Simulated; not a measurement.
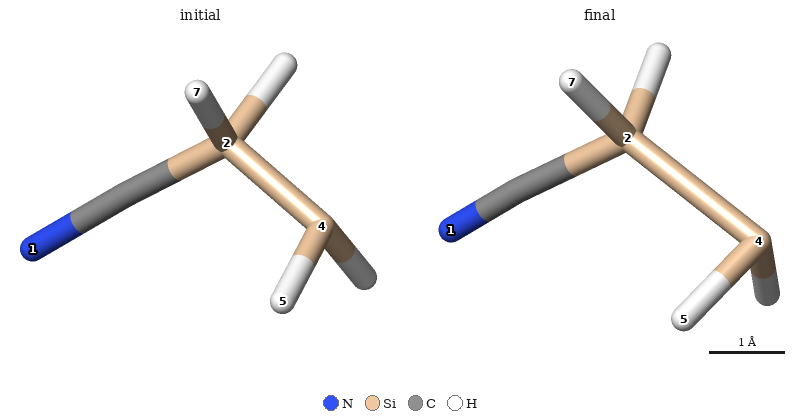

The structure of CH4NSi2 (charge −1) before (left) and after (right) a relaxation, at one scale.

Style: stick. Shown at a tilt.



Method: RKS PBE-D4/def2-SVPD. Settings: force threshold 0.03 eV/Å; at most 250 steps.

Question: Summarise the run.

Answer: The energy falls by 865.7 kJ/mol in 10 accepted moves (11 points after the start). The largest force component goes from 12 to 0.0085 eV/Å. The line search rejected the trial step at point 2 of the run, counted from 0. The atom that moves furthest after the best rigid fit is a Si atom (0.58 Å). By element the largest moves are Si 0.58 Å, H 0.42 Å, N 0.40 Å, C 0.13 Å. Near-neighbour distances that change, for instance: Si–Si 1.774 → 2.361 Å, C–N 1.649 → 1.177 Å, H–Si 1.420 → 1.551 Å, C–Si 1.781 → 1.906 Å. Bond angles that change, for instance: Si–Si–H 110.7° → 91.7°, C–Si–H 114.0° → 99.4°, Si–Si–H 102.4° → 115.2°. The run took 26 s on 2 threads of Arm Neoverse V2, with other jobs on the host.
